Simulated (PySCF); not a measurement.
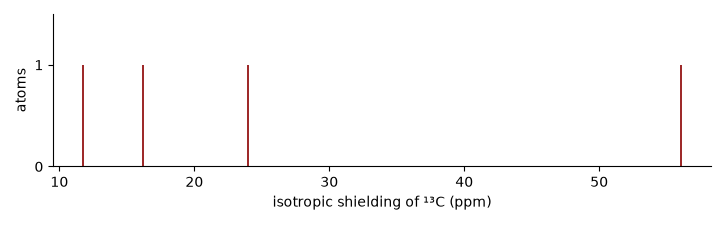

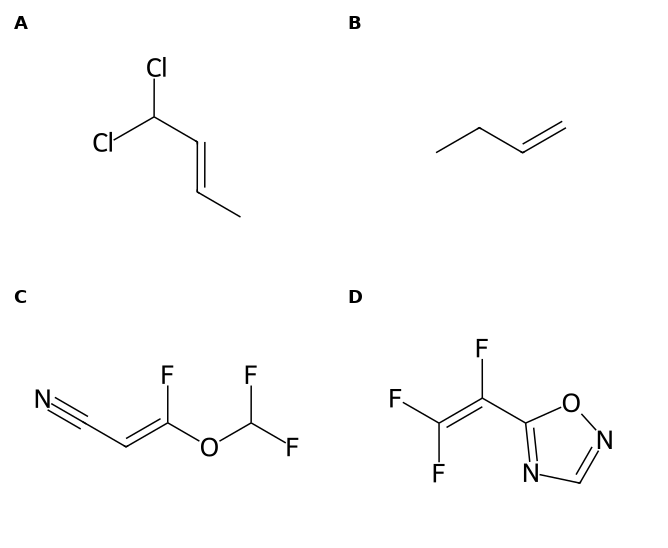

The sticks are computed shieldings of one of the molecules, for one fixed geometry (GFN2-xTB) with near-equal lines merged to their mean. Low shielding means a high chemical shift. Method: GIAO PBE0/pcSseg-1 NMR shielding, non-relativistic, gas phase (PySCF 2.14.0).

Match the spectrum to a structure.

D, `FC(F)=C(F)c1ncno1`. Its 4 C atoms give lines at 11.8, 16.2, 24.0, 56.1 ppm.

Time and hardware: 4 timed runs behind this (PBE0/pcSseg-1 NMR shielding; inputs of 11 to 12 atoms) needed 5.8 to 23 s of wall time each, on one thread of Arm Neoverse V1. The hosts were shared with other jobs.
